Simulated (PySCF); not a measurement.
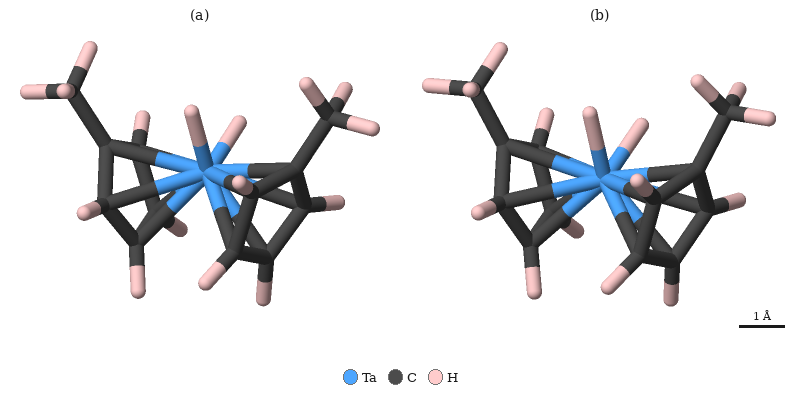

The structure of C12H16Ta (multiplicity 2) before (left) and after (right) a relaxation, at one scale.

The picture is a stick view, seen at a tilt.

The start comes from GFN1-xTB. Its atoms were then displaced at random by about 0.03 Å.

Level of theory: PBE0-D3(BJ)/def2-SVP geometry optimisation, gas phase (PySCF 2.14.0, density-fitted response routines). 

Q: What changed between the two?

A: The largest moves after the best rigid fit, 0.25 Å, are those of H atoms. Largest moves by element: H 0.25 Å, Ta 0.18 Å, C 0.18 Å. Some distances before and after: H–Ta 1.607 → 1.775 Å, C–Ta 2.300 → 2.413 Å, C–C 1.517 → 1.417 Å, C–H 0.997 → 1.089 Å. Bond angles that change, for instance: Ta–C–H 132.2° → 120.4°, C–C–H 134.2° → 125.4°, Ta–C–H 127.9° → 119.5°. The energy falls by 45.3 kcal/mol in 33 geometry steps.

Timing: the PBE0-D3(BJ)/def2-SVP geometry optimisation behind this (29 atoms in its input) took 2 h of wall time on one thread of Arm Neoverse N1, with a peak memory of 2.2 GiB. The host was shared, so the time is rough.
